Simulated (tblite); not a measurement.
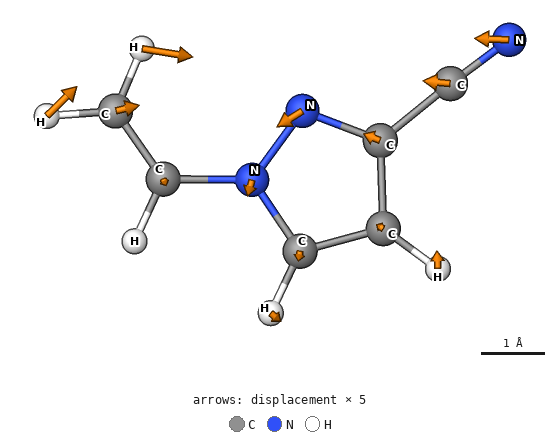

A relaxation of C$_{6}$H$_{5}$N$_{3}$. The starting structure is drawn; orange arrows show the displacements, 5 times their true length. The two geometries are superimposed by the best rigid fit.

The picture is a ball-and-stick view, seen face on.

All numbers below come from tblite 0.8.0, GFN2-xTB geometry optimisation, gas phase. 

Which element moves most?

Answer. Hydrogen: up to 0.17 Å, against 0.11 Å for nitrogen.

What happened in the run?

Answer. The largest move after the best rigid fit is that of an H atom, 0.17 Å. By element the largest moves are H 0.17 Å, N 0.11 Å, C 0.09 Å. Near-neighbour distances that change, for instance: N–N 1.362 → 1.325 Å, C–C 1.441 → 1.406 Å, C–N 1.415 → 1.390 Å, C–H 1.095 → 1.071 Å. Bond angles that change, for instance: C–N–N 125.7° → 121.9°, C–C–H 120.4° → 123.4°, C–C–N 119.9° → 122.9°. After 40 geometry steps the energy has fallen by 15.0 kJ/mol. Cost: 0.22 s on 1 thread of Arm Neoverse V1, with other jobs on the host.
